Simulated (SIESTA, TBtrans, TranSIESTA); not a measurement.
# Transport through two Li(110) faces with their outer planes 4.3 Å apart, part 3 of 3

How does two Li(110) faces with their outer planes 4.3 Å apart carry current as the voltage rises? The current runs along the third cell vector; the first and last atoms are layers of the leads.

SIESTA 5.4.2, TranSIESTA 5.4.2 and TBtrans 5.4.2; PBE, numerical atomic orbitals (SZP), PseudoDojo norm-conserving files converted to PSML; Green functions with half-infinite leads (the session's first sound run).

So far, transmission at the Fermi level: step 4 (transmission at zero bias) 0.363. Also open channels of the lead: step 4 0.868.

## (6) Transmission and current under bias, bias -0.3 V

This step: PBE, numerical atomic orbitals (SZP), PseudoDojo norm-conserving files converted to PSML; open system by non-equilibrium Green functions (TBtrans 5.4.2).

The transmission is formed anew from the Hamiltonian under bias, and the current is its integral weighted by the difference of the leads' Fermi functions.

TBT.fdf

```
TS.Voltage -0.3 eV
%block TBT.k
  14 0 0 0.0
  0 18 0 0.0
  0 0 1 0.0
%endblock TBT.k
%block TBT.Contour.line
  from -1.02 eV to 1.02 eV
  delta 0.04 eV
  method mid-rule
%endblock TBT.Contour.line
TBT.T.Bulk true
TBT.DOS.Gf true
TBT.T.Eig 0
TBT.Elecs.Eta 0.0001 eV
%include DEV.fdf
```

Started as:

```console
$ OMP_NUM_THREADS=1 mpirun -n 4 tbtrans TBT.fdf > main.tbt-0.3.out
```

The program printed:

```text
[set-up: chosen lines alone; mixer, timer, moment and ruler lines and repeats of a warning are left out throughout]
                           *  WELCOME TO TBtrans  *
reinit: Reading from file TBT.fdf
reinit: System Label: DEV
tbt: Number of transport k-points = 128
tbt: Electronic temperature (reference)             =  300.0000 K
tbt: Voltage                                        =   -0.3000 Volts
tbt:           >> Electrodes <<
tbt: >> Left
tbt:   Chemical shift                               =   -0.150000 eV
tbt:   Electronic temperature                       =  300.000000 K
tbt:   Electrode self-energy imaginary Eta          =  0.1000E-03 eV
tbt: >> Right
tbt:   Chemical shift                               =    0.150000 eV
tbt:   Electronic temperature                       =  300.000000 K
tbt:   Electrode self-energy imaginary Eta          =  0.1000E-03 eV
ts:              >> TBtrans contour <<
 Left principal cell is perfect!
 Right principal cell is perfect!
Region (4): [A]-device
  [ 5 -- 8 ]
  [ 1 -- 4 ]
  [ 5 -- 7 ]
  [ 9 -- 12 ]
  [ 6 -- 8 ]
Region (2): [TRI] device region
tbt: [memory] sum of electrode and sparse: 1.099 MB
tbt: Estimated file size of DEV.TBT.nc: 1.577 MB
[...]
Currents (ensure entire Fermi function window):
Left -> Right, V [V] / I [A]: -.300000     V / -.415539E-05 A
Left -> Right, V [V] / P [W]: -.300000     V / -.635444E-06 W
```

Wall time 3.3 s (4 MPI ranks of AMD EPYC 9R14 (Zen 4), shared host); peak memory 0.17 GiB.

This step gave:

```
transmission at the Fermi level : 0.3600
current                         : -8.31e-6 A, both spins
```

One spin; bias -0.3 V. Transmission against energy, zero at the mean Fermi level:

| energy (eV) | transmission |
| --- | --- |
| -1.000 | 0.186 |
| -0.880 | 0.207 |
| -0.760 | 0.229 |
| -0.640 | 0.252 |
| -0.520 | 0.273 |
| -0.400 | 0.293 |
| -0.280 | 0.314 |
| -0.160 | 0.336 |
| -0.040 | 0.355 |
| 0.000 | 0.360 |
| 0.040 | 0.364 |
| 0.160 | 0.371 |
| 0.280 | 0.371 |
| 0.400 | 0.360 |
| 0.520 | 0.365 |
| 0.640 | 0.367 |
| 0.760 | 0.356 |
| 0.880 | 0.358 |
| 1.000 | 0.354 |

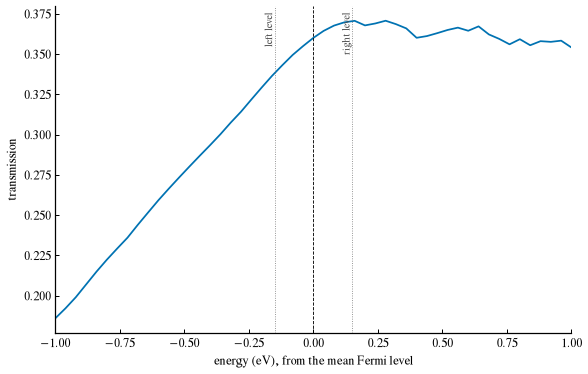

Transmission against energy.

The current is -8.31 μA for both spins, so I/V is 0.358 G0. TBtrans prints one spin, half of that. By hand: Landauer's sum over the window from -0.15 to 0.15 eV: T at five even points is 0.338, 0.350, 0.360, 0.367, 0.370, Simpson's rule gives a mean of 0.358, and I ≈ 77.48 µS × 0.358 × -0.3 V = -8.32 μA, with sharp Fermi edges.

## (7) The open system under bias, bias -0.6 V

This step: PBE, numerical atomic orbitals (SZP), PseudoDojo norm-conserving files converted to PSML; open system by non-equilibrium Green functions (TranSIESTA 5.4.2).

The bias moves on to -0.6 V from the last converged density.

DEV.fdf

```
SystemLabel DEV
NumberOfAtoms 12
NumberOfSpecies 1
%block ChemicalSpeciesLabel
  1 3 Li
%endblock ChemicalSpeciesLabel
LatticeConstant 1.0 Ang
%block LatticeVectors
  3.440000 0.000000 0.000000
  1.720000 2.432447 0.000000
  0.000000 0.000000 31.056921
%endblock LatticeVectors
AtomicCoordinatesFormat Ang
%block AtomicCoordinatesAndAtomicSpecies
  0.000000 0.000000 1.216224 1
  1.720000 0.000000 3.648671 1
  0.000000 0.000000 6.081118 1
  1.720000 0.000000 8.513566 1
  0.000000 0.000000 10.946013 1
  1.720000 0.000000 13.378460 1
  0.000000 0.000000 17.678460 1
  1.720000 0.000000 20.110908 1
  0.000000 0.000000 22.543355 1
  1.720000 0.000000 24.975802 1
  0.000000 0.000000 27.408250 1
  1.720000 0.000000 29.840697 1
%endblock AtomicCoordinatesAndAtomicSpecies
XC.Functional GGA
XC.Authors PBE
PAO.BasisSize SZP
PAO.EnergyShift 0.01 Ry
PAO.SplitNorm 0.15
Mesh.Cutoff 300 Ry
ElectronicTemperature 300 K
Spin non-polarized
MaxSCFIterations 120
SCF.MustConverge true
SCF.DM.Tolerance 0.002
SCF.H.Tolerance 0.03 eV
TS.SCF.DM.Tolerance 0.0001
TS.SCF.H.Tolerance 3.675e-04 Ry
SCF.Mixer.Method Pulay
SCF.Mixer.Weight 0.05
SCF.Mixer.History 4
WriteMullikenPop 1
PAO.Polarization.NonPerturbative true
%block kgrid.MonkhorstPack
  8 0 0 0.0
  0 10 0 0.0
  0 0 2 0.0
%endblock kgrid.MonkhorstPack
%block TS.Elecs
  Left
  Right
%endblock TS.Elecs
%block TS.Elec.Left
  HS ELEC.TSHS
  DM-init bulk
  chemical-potential Left
  semi-inf-direction -A3
  electrode-position 1
  bulk true
  Eta 0.0001 eV
  Out-of-core true
  tbt.Out-of-core false
%endblock TS.Elec.Left
%block TS.Elec.Right
  HS ELEC.TSHS
  DM-init bulk
  chemical-potential Right
  semi-inf-direction +A3
  electrode-position end -1
  bulk true
  Eta 0.0001 eV
  Out-of-core true
  tbt.Out-of-core false
%endblock TS.Elec.Right
%block TS.ChemPots
  Left
  Right
%endblock TS.ChemPots
%block TS.ChemPot.Left
  mu V/2
  contour.eq
    begin
      C-Left
      T-Left
    end
%endblock TS.ChemPot.Left
%block TS.Contour.C-Left
  part circle
  from -70.0 eV + V/2 to -10 kT + V/2
  points 40
  method g-legendre
%endblock TS.Contour.C-Left
%block TS.Contour.T-Left
  part tail
  from prev to inf
  points 10
  method g-fermi
%endblock TS.Contour.T-Left
%block TS.ChemPot.Right
  mu -V/2
  contour.eq
    begin
      C-Right
      T-Right
    end
%endblock TS.ChemPot.Right
%block TS.Contour.C-Right
  part circle
  from -70.0 eV - V/2 to -10 kT - V/2
  points 40
  method g-legendre
%endblock TS.Contour.C-Right
%block TS.Contour.T-Right
  part tail
  from prev to inf
  points 10
  method g-fermi
%endblock TS.Contour.T-Right
TS.Elecs.Neglect.Principal true
TS.Contours.Eq.Pole 2.5 eV
%block TS.Contours.nEq
  neq
%endblock TS.Contours.nEq
%block TS.Contour.nEq.neq
  part line
  from -|V|/2 - 5 kT to |V|/2 + 5 kT
  delta 0.02 eV
  method mid-rule
%endblock TS.Contour.nEq.neq
Diag.ParallelOverK true
SaveElectrostaticPotential true
DM.UseSaveDM true
SolutionMethod transiesta
TS.Voltage -0.6 eV
TS.SCF.dQ.Converge false
TS.Contours.nEq.Eta 0.005 eV
```

Started as:

```console
$ OMP_NUM_THREADS=1 mpirun -n 4 siesta DEV.fdf > main.scf-0.6.out
```

The program printed:

```text
[...]
initatomlists: Number of atoms, orbitals, and projectors:     12    60    96
siesta: k-grid: Number of k-points = 93
ts: Voltage                                         =   -0.6000 Volts
Attempting to read DM, EDM from TSDE file... Succeeded...
InitMesh: MESH = 30 x 30 x 324 = 291600
[...]
iscf     Eharris(eV)        E_KS(eV)     FreeEng(eV)     dDmax    Ef(eV) dHmax(eV)
[...]
ts-scf:   15    -2472.788242    -2472.787841    -2472.787841  0.000028 -6.027794  0.011336
ts-q:    11.601    11.578     0.413    11.578     0.407 -0.146E-03
[...]
ts-scf:   17    -2472.777854    -2472.781014    -2472.781014  0.000137 -6.027794  0.003601
ts-q:    11.601    11.578     0.413    11.578     0.407 -0.907E-04
ts-scf:   18    -2472.778984    -2472.779992    -2472.779992  0.000055 -6.027794  0.001598
[...]
SCF Convergence by DM+H criterion
max |DM_out - DM_in|         :     0.0000546814
max |H_out - H_in|      (eV) :     0.0015978170
     Q(TS) - Q(dev)          :    -0.0000907371
SCF cycle converged after 18 iterations
Total charge                  [Q]  :     35.99991
Excess charge                [dQ]  : -9.07371E-05
siesta:         Total =   -2349.345280
siesta:         Fermi =      -6.027794
Job completed
```

Elapsed: 20 s, on 4 MPI ranks; peak memory 0.83 GiB.

Electrostatic, planar mean. Table of potential energy less that at 0 V, bias -0.6 V by z:

| z (Å) | potential energy less that at 0 V, bias -0.6 V (eV) |
| --- | --- |
| 0 | -0.300 |
| 2 | -0.311 |
| 4 | -0.324 |
| 6 | -0.339 |
| 8 | -0.335 |
| 10 | -0.273 |
| 12 | -0.200 |
| 14 | -0.216 |
| 16 | 0.106 |
| 18 | 0.238 |
| 20 | 0.252 |
| 22 | 0.289 |
| 24 | 0.323 |
| 26 | 0.320 |
| 28 | 0.314 |
| 30 | 0.307 |

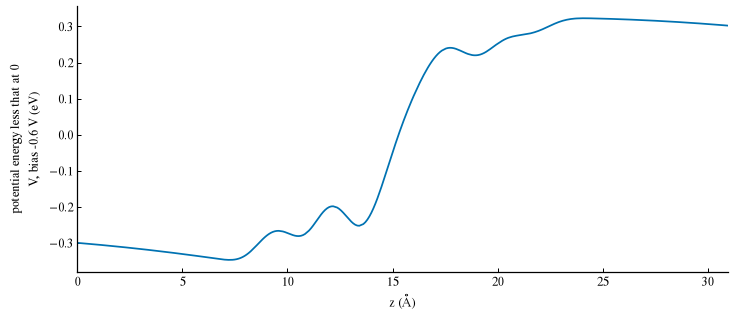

Potential energy less that at 0 V, bias -0.6 V against z.

The open region is not held to a fixed charge; it ends 9.1e-5 electron under neutrality, which is small. Between means over 1.5 Å inside either lead (below z = 13.4 and above 17.7 Å) the potential energy changes by 75.0 % of the bias.

## (8) Transmission and current under bias, bias -0.6 V

This step: PBE, numerical atomic orbitals (SZP), PseudoDojo norm-conserving files converted to PSML; open system by non-equilibrium Green functions (TBtrans 5.4.2).

TBT.fdf, as its differences from that of step 6:

```diff
@@ -1,2 +1,2 @@
-TS.Voltage -0.3 eV
+TS.Voltage -0.6 eV
 %block TBT.k
```

Started as:

```console
$ OMP_NUM_THREADS=1 mpirun -n 4 tbtrans TBT.fdf > main.tbt-0.6.out
```

The program printed:

```text
[set-up: chosen lines alone; mixer, timer, moment and ruler lines and repeats of a warning are left out throughout]
                           *  WELCOME TO TBtrans  *
reinit: Reading from file TBT.fdf
reinit: System Label: DEV
tbt: Number of transport k-points = 128
tbt: Electronic temperature (reference)             =  300.0000 K
tbt: Voltage                                        =   -0.6000 Volts
tbt:           >> Electrodes <<
tbt: >> Left
tbt:   Chemical shift                               =   -0.300000 eV
[...]
tbt:   Chemical shift                               =    0.300000 eV
tbt:   Electronic temperature                       =  300.000000 K
tbt:   Electrode self-energy imaginary Eta          =  0.1000E-03 eV
ts:              >> TBtrans contour <<
 Left principal cell is perfect!
 Right principal cell is perfect!
Region (4): [A]-device
  [ 5 -- 8 ]
  [ 1 -- 4 ]
  [ 5 -- 7 ]
  [ 9 -- 12 ]
  [ 6 -- 8 ]
Region (2): [TRI] device region
tbt: [memory] sum of electrode and sparse: 1.099 MB
tbt: Estimated file size of DEV.TBT.nc: 1.577 MB
[...]
Currents (ensure entire Fermi function window):
Left -> Right, V [V] / I [A]: -.600000     V / -.782499E-05 A
Left -> Right, V [V] / P [W]: -.600000     V / -.239057E-05 W
```

The job ended after 3.2 s (4 MPI ranks; peak memory 0.18 GiB).

One spin; bias -0.6 V. Transmission against energy, zero at the mean Fermi level:

```csv
energy (eV),transmission
-1.000,0.182
-0.880,0.200
-0.760,0.223
-0.640,0.247
-0.520,0.269
-0.400,0.291
-0.280,0.310
-0.160,0.328
-0.040,0.344
0.000,0.347
0.040,0.346
0.160,0.349
0.280,0.339
0.400,0.345
0.520,0.339
0.640,0.329
0.760,0.333
0.880,0.323
1.000,0.311
```

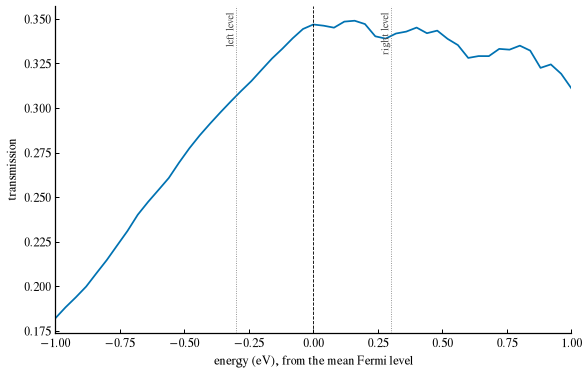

Transmission, plotted against energy.

The current is -15.6 μA for both spins, so I/V is 0.337 G0. TBtrans prints one spin, half of that.

## (9) The open system under bias, bias -0.9 V

This step: PBE, numerical atomic orbitals (SZP), PseudoDojo norm-conserving files converted to PSML; open system by non-equilibrium Green functions (TranSIESTA 5.4.2).

The bias moves on to -0.9 V from the last converged density.

DEV.fdf, as its differences from that of step 7:

```diff
@@ -136,3 +136,3 @@
 SolutionMethod transiesta
-TS.Voltage -0.6 eV
+TS.Voltage -0.9 eV
 TS.SCF.dQ.Converge false
```

Started as:

```console
$ OMP_NUM_THREADS=1 mpirun -n 4 siesta DEV.fdf > main.scf-0.9.out
```

The program printed:

```text
[...]
initatomlists: Number of atoms, orbitals, and projectors:     12    60    96
siesta: k-grid: Number of k-points = 93
ts: Voltage                                         =   -0.9000 Volts
Attempting to read DM, EDM from TSDE file... Succeeded...
InitMesh: MESH = 30 x 30 x 324 = 291600
[...]
iscf     Eharris(eV)        E_KS(eV)     FreeEng(eV)     dDmax    Ef(eV) dHmax(eV)
[...]
ts-scf:   10    -2472.680460    -2472.675410    -2472.675410  0.000049 -6.027794  0.018344
ts-q:    11.614    11.578     0.407    11.578     0.400 -0.112E-02
[...]
ts-scf:   12    -2472.677302    -2472.676621    -2472.676621  0.000091 -6.027794  0.006823
ts-q:    11.613    11.578     0.407    11.578     0.400 -0.883E-03
ts-scf:   13    -2472.677110    -2472.676868    -2472.676868  0.000014 -6.027794  0.004089
[...]
SCF Convergence by DM+H criterion
max |DM_out - DM_in|         :     0.0000144728
max |H_out - H_in|      (eV) :     0.0040894279
     Q(TS) - Q(dev)          :    -0.0008828279
SCF cycle converged after 13 iterations
Total charge                  [Q]  :     35.99912
Excess charge                [dQ]  : -8.82828E-04
siesta:         Total =   -2349.242155
siesta:         Fermi =      -6.027794
Job completed
```

Elapsed: 16 s, on 4 MPI ranks; peak memory 0.83 GiB.

Electrostatic, planar mean. Table of potential energy less that at 0 V, bias -0.9 V by z:

```
z (Å)  potential energy less that at 0 V, bias -0.9 V (eV)
    0                                               -0.450
    2                                               -0.465
    4                                               -0.485
    6                                               -0.508
    8                                               -0.504
   10                                               -0.417
   12                                               -0.291
   14                                               -0.309
   16                                                0.176
   18                                                0.355
   20                                                0.374
   22                                                0.432
   24                                                0.471
   26                                                0.472
   28                                                0.468
   30                                                0.459
```

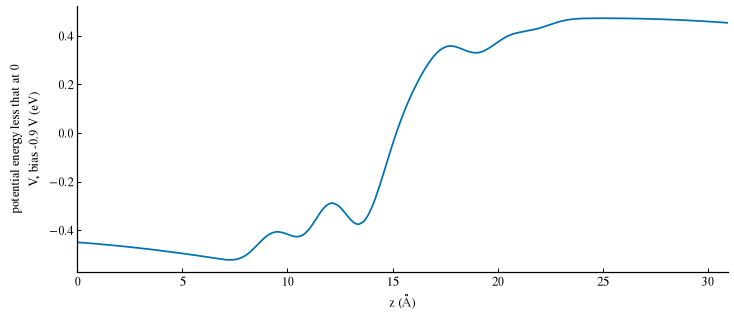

Potential energy less that at 0 V, bias -0.9 V, plotted against z.

The open region is not held to a fixed charge; it ends 8.8e-4 electron under neutrality, which is small. Between means over 1.5 Å inside either lead (below z = 13.4 and above 17.7 Å) the potential energy changes by 74.3 % of the bias.

## (10) The series together

Results by setting:

```
bias (V)  excess charge of the open region (e)
    -0.9                              -8.83e-4
    -0.6                              -9.07e-5
    -0.3                               5.45e-4
```

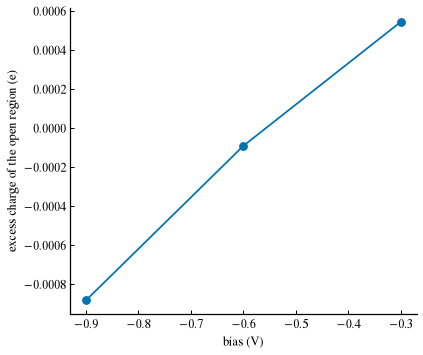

The series as plots.

The runs together. The potential energy less that at 0 V by z:

| z (Å) | -0.9 (eV) | -0.6 (eV) | -0.3 (eV) |
| --- | --- | --- | --- |
| 0 | -0.450 | -0.300 | -0.150 |
| 2 | -0.465 | -0.311 | -0.156 |
| 4 | -0.485 | -0.324 | -0.163 |
| 6 | -0.508 | -0.339 | -0.169 |
| 8 | -0.504 | -0.335 | -0.167 |
| 10 | -0.417 | -0.273 | -0.137 |
| 12 | -0.291 | -0.200 | -0.102 |
| 14 | -0.309 | -0.216 | -0.109 |
| 16 | 0.176 | 0.106 | 0.0448 |
| 18 | 0.355 | 0.238 | 0.123 |
| 20 | 0.374 | 0.252 | 0.130 |
| 22 | 0.432 | 0.289 | 0.147 |
| 24 | 0.471 | 0.323 | 0.170 |
| 26 | 0.472 | 0.320 | 0.165 |
| 28 | 0.468 | 0.314 | 0.160 |
| 30 | 0.459 | 0.307 | 0.154 |

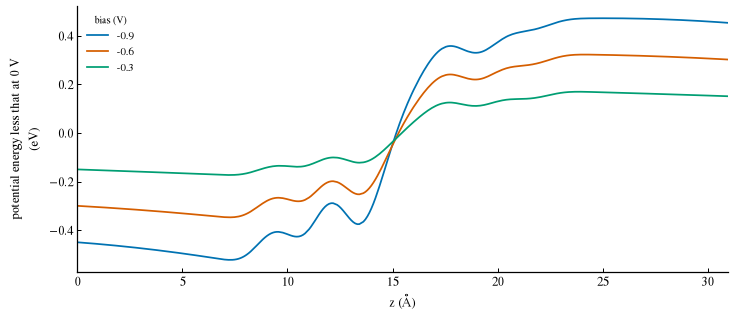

Potential energy less that at 0 V against z.

## (11) Transmission and current under bias, bias -0.9 V

This step: PBE, numerical atomic orbitals (SZP), PseudoDojo norm-conserving files converted to PSML; open system by non-equilibrium Green functions (TBtrans 5.4.2).

TBT.fdf, as its differences from that of step 8:

```diff
@@ -1,2 +1,2 @@
-TS.Voltage -0.6 eV
+TS.Voltage -0.9 eV
 %block TBT.k
```

Started as:

```console
$ OMP_NUM_THREADS=1 mpirun -n 4 tbtrans TBT.fdf > main.tbt-0.9.out
```

The program printed:

```text
[set-up: chosen lines alone; mixer, timer, moment and ruler lines and repeats of a warning are left out throughout]
                           *  WELCOME TO TBtrans  *
reinit: Reading from file TBT.fdf
reinit: System Label: DEV
tbt: Number of transport k-points = 128
tbt: Electronic temperature (reference)             =  300.0000 K
tbt: Voltage                                        =   -0.9000 Volts
tbt:           >> Electrodes <<
tbt: >> Left
tbt:   Chemical shift                               =   -0.450000 eV
[...]
tbt:   Chemical shift                               =    0.450000 eV
tbt:   Electronic temperature                       =  300.000000 K
tbt:   Electrode self-energy imaginary Eta          =  0.1000E-03 eV
ts:              >> TBtrans contour <<
 Left principal cell is perfect!
 Right principal cell is perfect!
Region (4): [A]-device
  [ 5 -- 8 ]
  [ 1 -- 4 ]
  [ 5 -- 7 ]
  [ 9 -- 12 ]
  [ 6 -- 8 ]
Region (2): [TRI] device region
tbt: [memory] sum of electrode and sparse: 1.099 MB
tbt: Estimated file size of DEV.TBT.nc: 1.577 MB
[...]
Currents (ensure entire Fermi function window):
Left -> Right, V [V] / I [A]: -.900000     V / -.106770E-04 A
Left -> Right, V [V] / P [W]: -.900000     V / -.486933E-05 W
```

Run time: 3.2 s. Hardware: 4 MPI ranks; peak memory 0.19 GiB.

One spin; bias -0.9 V. The transmission by energy, zero at the mean Fermi level:

```csv
energy (eV),transmission
-1.000,0.176
-0.920,0.187
-0.800,0.206
-0.720,0.220
-0.600,0.245
-0.520,0.262
-0.400,0.282
-0.320,0.298
-0.200,0.311
-0.120,0.312
0.000,0.314
0.120,0.306
0.200,0.312
0.240,0.317
0.320,0.315
0.400,0.309
0.480,0.300
0.600,0.306
0.720,0.293
0.800,0.294
0.880,0.284
1.000,0.270
```

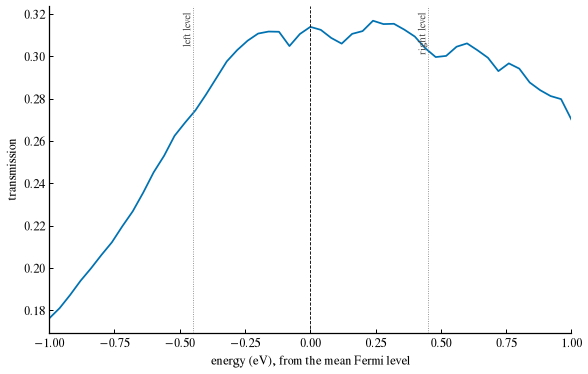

Transmission against energy.

The current is -21.4 μA for both spins, so I/V is 0.306 G0. TBtrans prints one spin, half of that.

## (12) The series together

The series side by side:

```
bias (V)  current (A, both spins)
    -0.9                 -2.14e-5
    -0.6                 -1.56e-5
    -0.3                 -8.31e-6
```

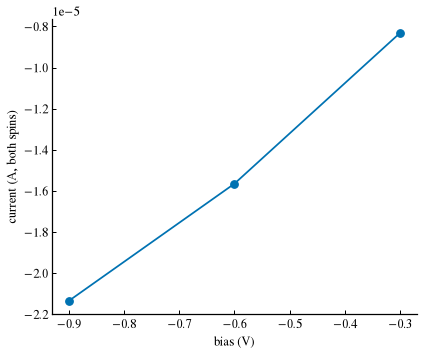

The series as plots.

The runs together. The transmission by energy, zero at the mean Fermi level:

```
energy (eV)   -0.9   -0.6   -0.3
     -1.000  0.176  0.182  0.186
     -0.880  0.194  0.200  0.207
     -0.760  0.212  0.223  0.229
     -0.640  0.236  0.247  0.252
     -0.520  0.262  0.269  0.273
     -0.400  0.282  0.291  0.293
     -0.280  0.303  0.310  0.314
     -0.160  0.312  0.328  0.336
     -0.040  0.311  0.344  0.355
      0.000  0.314  0.347  0.360
      0.040  0.313  0.346  0.364
      0.160  0.311  0.349  0.371
      0.240  0.317  0.340  0.369
      0.280  0.315  0.339  0.371
      0.400  0.309  0.345  0.360
      0.520  0.300  0.339  0.365
      0.640  0.303  0.329  0.367
      0.760  0.297  0.333  0.356
      0.880  0.284  0.323  0.358
      1.000  0.270  0.311  0.354
```

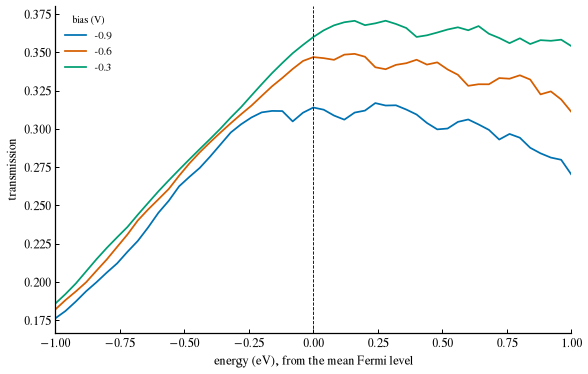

Transmission, plotted against energy.

## (13) The I-V curve

This step: PBE, numerical atomic orbitals (SZP), PseudoDojo norm-conserving files converted to PSML; open system by non-equilibrium Green functions (SIESTA post-processed).

The currents of all voltages are gathered, beside the estimate that a fixed zero-bias T(E) would give.

The current through one cell, both spins by bias:

```
bias (V)  self-consistent (μA)  from the zero-bias transmission (μA)
   0.000                     0                                     0
  -0.300                 -8.31                                 -8.41
  -0.600                 -15.7                                 -16.7
  -0.900                 -21.4                                 -24.6
```

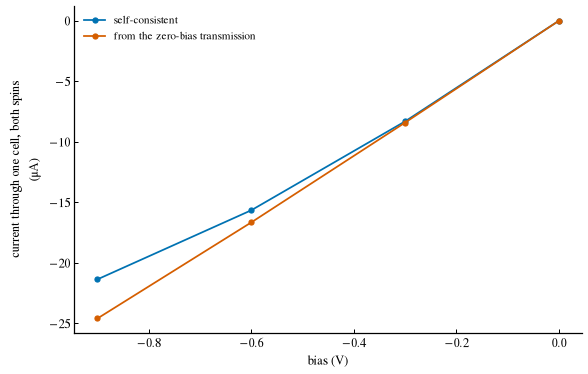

Current through one cell, both spins against bias.

## (14) Results

| Quantity | Value |
| --- | --- |
| conductance, first run | 0.363 G₀ |
| current at -0.9 V, first run | -21.4 μA |

**Reading.** The junction conducts 0.363 G0 at zero bias and carries -21.4 μA at -0.9 V. The junction passes 42 % of what the lead's channels allow. At -0.9 V the self-consistent current is 0.87 times what the zero-bias transmission gives. At -0.9 V, 74 % of the bias drops between the leads' faces. The geometry stands as built, unrelaxed. The transverse mesh and the energy step were not refined, so the conductance is not shown to be converged. TranSIESTA warns that the electrodes have fewer than the 20 k-points along the current that it recommends.

[Logs are printed without paths, hosts, clocks, repeated set-up lines and the standing remarks that a program may print on its own settings, such as how far it seeks lower states.]

[Hosts, paths, dates, database ids (printed as entryN), source tags and the programs' standing remarks are cut or masked in the printed files.]

[The hand estimate by Mott's formula is printed only where it lies within 25 % of the full integral.]
